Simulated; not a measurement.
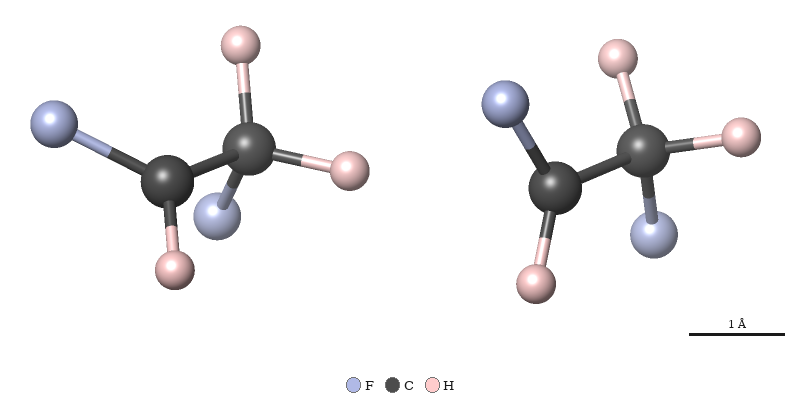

Two geometries of C2H3F2 (multiplicity 2), drawn at one scale. One is the start of a relaxation, the other its converged end. A ball-and-stick model, seen from a free direction.

All numbers below come from UKS PBE-D4/def2-SVP. Set-up: collinear spin; force threshold 0.015 eV/Å; at most 40 steps.

Q: Which of the two is the end point?

A: The left one is the relaxed one. The run was meant to prepare an end point of a later path (torsion) calculation, from a guessed geometry; whether the relaxed structure still is that end point isn't judged here. After 15 accepted moves (16 points after the start) the energy has fallen by 0.314 eV. The largest force component goes from 2.1 to 0.012 eV/Å. The line search rejected the trial step at point 6 of the run, counted from 0. An F atom moves most after the best rigid fit: 0.81 Å. Largest moves by element: F 0.81 Å, H 0.60 Å, C 0.19 Å. Near-neighbour distances that change, for instance: C–F 1.362 → 1.409 Å, C–F 1.295 → 1.341 Å, C–C 1.442 → 1.473 Å, C–H 1.072 → 1.103 Å. Among the angles between lasting bonds that change: F–C–H 104.0° → 108.0°, C–C–H 113.6° → 109.7°, H–C–H 105.7° → 109.1°.

Timing: the PBE-D4/def2-SVP relaxation behind this (7 atoms in its input) took 28 s on one thread of Intel Xeon Platinum 8559C (Emerald Rapids), with a peak memory of 0.14 GiB. The command was `dft run input.yaml --threads 1 --pin off --max-ram 2048MiB --backend cpu --events-out ev --progress --plain --runs-dir out`. The host was shared, and the program was a development build.
